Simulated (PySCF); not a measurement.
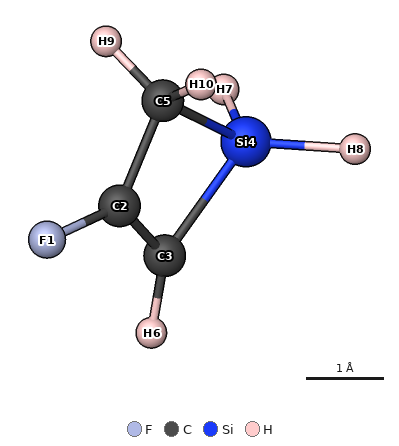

Fig. 1: The input geometry (ball-and-stick view, seen at a tilt; atoms are numbered from 1 in the order of the input). Bond lengths as drawn: C–C 1.33 to 1.49 Å, C–F 1.34 Å, C–H 1.07 to 1.09 Å, C–Si 1.89 to 1.93 Å and H–Si 1.46 Å.

# Polarizability calculation of C$_{3}$H$_{5}$FSi

System: C$_{3}$H$_{5}$FSi.
Method: HF/def2-SVP, RHF (PySCF 2.14.0).

The geometry comes from this level: GFN2-xTB.

### The input (input.py)
```python
import numpy
from pyscf import gto
from pyscf.prop.polarizability import rhf

mol = gto.Mole()
mol.atom = '''
F      0.021335     1.828669     4.221894
C     -0.040610     0.622041     1.989579
C     -0.514383    -1.807277     1.532757
Si    -0.117824    -1.362965    -1.980357
C      0.446070     1.913915    -0.470674
H     -0.938362    -3.262915     2.884535
H     -2.384400    -1.557021    -3.539665
H      2.099977    -2.505985    -3.155219
H     -0.904914     3.409595    -0.881482
H      2.333113     2.721943    -0.601330
'''
mol.unit = 'bohr'
mol.max_memory = 1860
mol.verbose = 4
mol.basis = 'def2-svp'
mol.build()

mf = mol.RHF()
mf.conv_tol = 1e-10
mf.kernel()
if not mf.converged:
    mf = mf.newton().run(mf.mo_coeff, mf.mo_occ)

e_tot = mf.e_tot
print('E(%s) = %.9f' % ('HF', e_tot))
pol = rhf.Polarizability(mf)
alpha = pol.polarizability()
print('isotropic polarizability %.4f bohr^3' % (numpy.trace(alpha) / 3))
alpha_w = pol.polarizability_with_freq(freq=0.0774)
beta = pol.hyper_polarizability()
```

Hardware: 1 thread of Arm Neoverse V1, 24 GiB of memory available, shared host.

Launch command:
```bash
OMP_NUM_THREADS=1 python input.py
```

### Output
```
PySCF version 2.14.0

[INPUT] num. atoms = 10
[INPUT] num. electrons = 46
[INPUT] charge = 0
[INPUT] spin (= nelec alpha-beta = 2S) = 0
[INPUT] symmetry False subgroup None
[INPUT] Mole.unit = bohr
[INPUT] Symbol           X                Y                Z      unit          X                Y                Z       unit  Magmom
[INPUT]  1 F      0.011289995795   0.967689961116   2.234130091720 AA    0.021335000000   1.828669000000   4.221894000000 Bohr   0.0
[INPUT]  2 C     -0.021489886535   0.329169921458   1.052839866125 AA   -0.040610000000   0.622041000000   1.989579000000 Bohr   0.0
[INPUT]  3 C     -0.272199761285  -0.956369802220   0.811100074278 AA   -0.514383000000  -1.807277000000   1.532757000000 Bohr   0.0
[INPUT]  4 Si    -0.062349775699  -0.721250017282  -1.047959793886 AA   -0.117824000000  -1.362965000000  -1.980357000000 Bohr   0.0
[INPUT]  5 C      0.236050078475   1.012800201638  -0.249069954573 AA    0.446070000000   1.913915000000  -0.470674000000 Bohr   0.0
[INPUT]  6 H     -0.496559785993  -1.726660259169   1.526430186101 AA   -0.938362000000  -3.262915000000   2.884535000000 Bohr   0.0
[INPUT]  7 H     -1.261770141718  -0.823940030124  -1.873110052291 AA   -2.384400000000  -1.557021000000  -3.539665000000 Bohr   0.0
[INPUT]  8 H      1.111259971856  -1.326110152907  -1.669669990262 AA    2.099977000000  -2.505985000000  -3.155219000000 Bohr   0.0
[INPUT]  9 H     -0.478859866642   1.804279972467  -0.466460186236 AA   -0.904914000000   3.409595000000  -0.881482000000 Bohr   0.0
[INPUT] 10 H      1.234630230101   1.440390205023  -0.318210132243 AA    2.333113000000   2.721943000000  -0.601330000000 Bohr   0.0

nuclear repulsion = 213.239765063752
number of shells = 47
number of NR pGTOs = 167
number of NR cGTOs = 99
basis = def2-svp
ecp = {}

******** <class 'pyscf.scf.hf.RHF'> ********
method = RHF
initial guess = minao
damping factor = 0
level_shift factor = 0
DIIS = <class 'pyscf.scf.diis.CDIIS'>
diis_start_cycle = 1
diis_space = 8
diis_damp = 0
SCF conv_tol = 1e-10
SCF conv_tol_grad = None
SCF max_cycles = 50
direct_scf = True
direct_scf_tol = 1e-13
Set gradient conv threshold to 1e-05
Initial guess from minao.
init E= -505.444215032258
  HOMO = -0.251841389949908  LUMO = 0.0793784267762582  gap/eV = 9.01295
cycle= 1 E= -504.490949827179  delta_E= 0.953  |g|= 0.553  |ddm|= 3.13
  HOMO = -0.400551076752707  LUMO = 0.11559000460168  gap/eV = 14.04491
cycle= 2 E= -504.560846651895  delta_E= -0.0699  |g|= 0.292  |ddm|= 0.676
  HOMO = -0.371517917367139  LUMO = 0.132331291354188  gap/eV = 13.71044
cycle= 3 E= -504.577564308703  delta_E= -0.0167  |g|= 0.0656  |ddm|= 0.279
  HOMO = -0.371803641619865  LUMO = 0.140474088975813  gap/eV = 13.93979
cycle= 4 E= -504.579204761628  delta_E= -0.00164  |g|= 0.0108  |ddm|= 0.116
  HOMO = -0.372504727007392  LUMO = 0.139166224557895  gap/eV = 13.92328
cycle= 5 E= -504.579266781582  delta_E= -6.2e-05  |g|= 0.00349  |ddm|= 0.0234
  HOMO = -0.372129655240022  LUMO = 0.138961354915429  gap/eV = 13.90749
cycle= 6 E= -504.579274297678  delta_E= -7.52e-06  |g|= 0.00125  |ddm|= 0.00755
  HOMO = -0.372129358707936  LUMO = 0.139091844071198  gap/eV = 13.91104
cycle= 7 E= -504.579275431652  delta_E= -1.13e-06  |g|= 0.00044  |ddm|= 0.00293
  HOMO = -0.372114327883899  LUMO = 0.139056196825691  gap/eV = 13.90966
cycle= 8 E= -504.579275570482  delta_E= -1.39e-07  |g|= 0.000139  |ddm|= 0.00116
  HOMO = -0.372101665686285  LUMO = 0.139067189819733  gap/eV = 13.90961
cycle= 9 E= -504.579275587899  delta_E= -1.74e-08  |g|= 7.22e-05  |ddm|= 0.000366
  HOMO = -0.372105648646233  LUMO = 0.139064286860441  gap/eV = 13.90964
cycle= 10 E= -504.579275591076  delta_E= -3.18e-09  |g|= 2.03e-05  |ddm|= 0.000177
  HOMO = -0.372105733622343  LUMO = 0.139061847575272  gap/eV = 13.90958
cycle= 11 E= -504.579275591432  delta_E= -3.56e-10  |g|= 6.54e-06  |ddm|= 5.74e-05
  HOMO = -0.372105483719197  LUMO = 0.139062017682633  gap/eV = 13.90958
cycle= 12 E= -504.579275591467  delta_E= -3.58e-11  |g|= 1.68e-06  |ddm|= 2.16e-05
  HOMO = -0.372105661824105  LUMO = 0.139061992417491  gap/eV = 13.90958
```

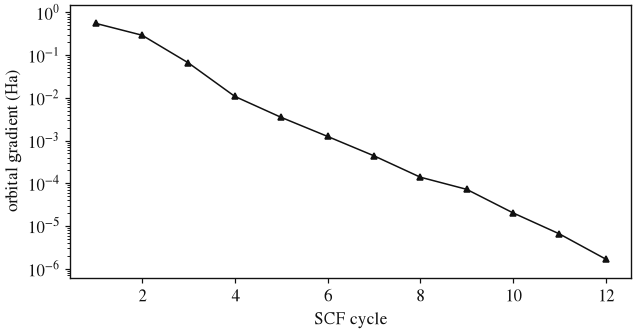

Fig. 2: Convergence of the self-consistent field: orbital gradient against the SCF cycle. The residual falls at every step.

```
Extra cycle  E= -504.579275591464  delta_E= 3.64e-12  |g|= 9.35e-07  |ddm|= 2.76e-06
converged SCF energy = -504.579275591464
E(HF) = -504.579275591
Isotropic polarizability 49.7840086533
Polarizability anisotropy 14.5190340138
isotropic polarizability 49.7840 bohr^3
```

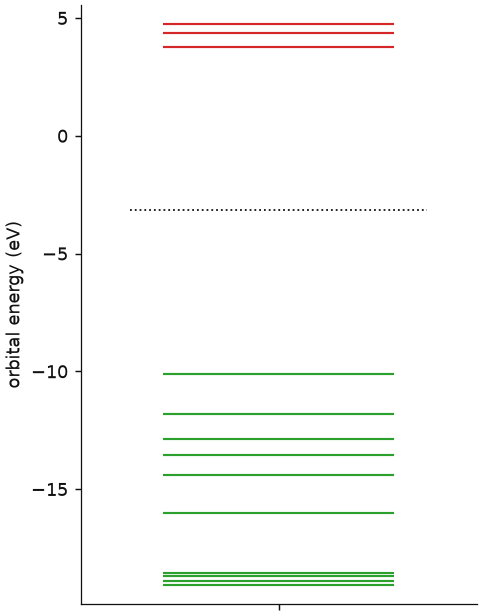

Fig. 3: Orbital energies near the frontier; the dotted line parts filled from empty levels, and levels within 0.02 eV of each other stand side by side. Highest filled −10.13 eV, lowest empty 3.78 eV, 13.91 eV apart.

### Summary

| quantity | value |
| --- | --- |
| outcome | converged |
| total energy | −504.579276 hartree |
| basis functions | 99 |
| HOMO | −10.13 eV |
| LUMO | 3.78 eV |
| dipole moment | 1.92 D |
| wall time | 56 s |
| peak memory | 0.21 GiB |
